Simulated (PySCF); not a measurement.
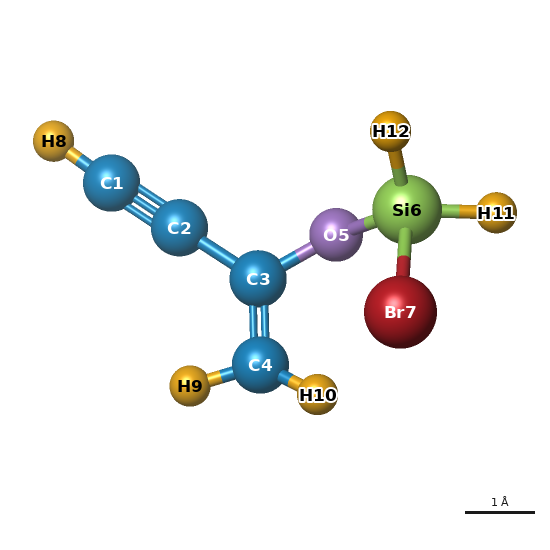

The view is orthographic, and the bar gives the scale. Geometry: a frame of a GFN2-xTB molecular-dynamics simulation, not a minimum.

Reconstruct the coordinates (Å) as seen: x to the right, y up, z towards the viewer, origin at the mean of the atomic positions.

```xyz
12
C4H5BrOSi
C   -2.51   1.07  -1.24
C   -1.52   0.42  -1.01
C   -0.37  -0.33  -0.52
C   -0.34  -1.58  -0.28
O    0.77   0.32  -0.46
Si   1.80   0.68   0.70
Br   1.71  -0.81   2.34
H   -3.35   1.68  -1.48
H   -1.36  -1.89  -0.33
H    0.50  -2.01   0.26
H    3.11   0.64   0.53
H    1.56   1.82   1.53
```

Time and hardware: the PBE0/pcSseg-1 NMR shielding run behind this (12 atoms in its input) needed 58 s of wall time on one thread (processor not recorded).
